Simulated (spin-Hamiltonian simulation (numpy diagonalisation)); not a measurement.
# Fe³⁺: resonance fields against angle

Each point is a computed resonance of Fe³⁺ at 9.5 GHz for one direction of the field in the xy plane; larger points absorb more strongly. Spin S = 5/2; g = 2.0045; D = 2120 MHz; E = 551 MHz. Nuclei are left out.

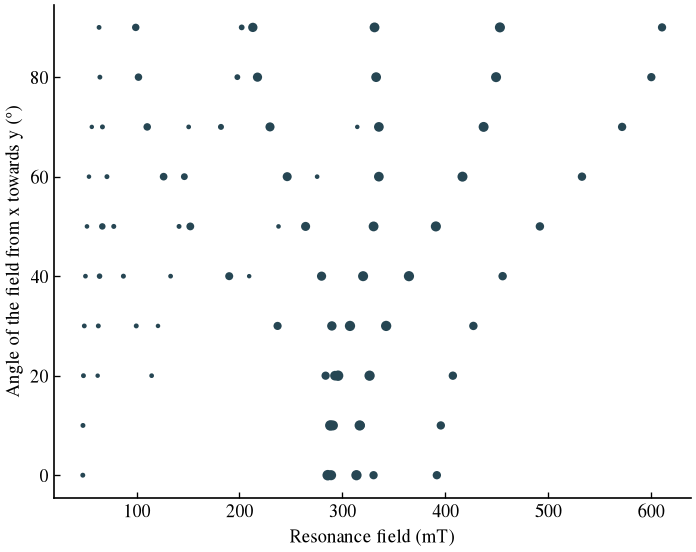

A spin of 5/2 has five allowed transitions in a strong field; where the zero-field splitting mixes the levels, further weak ones appear. With the field along x the lines run from 47.7 to 391.9 mT.
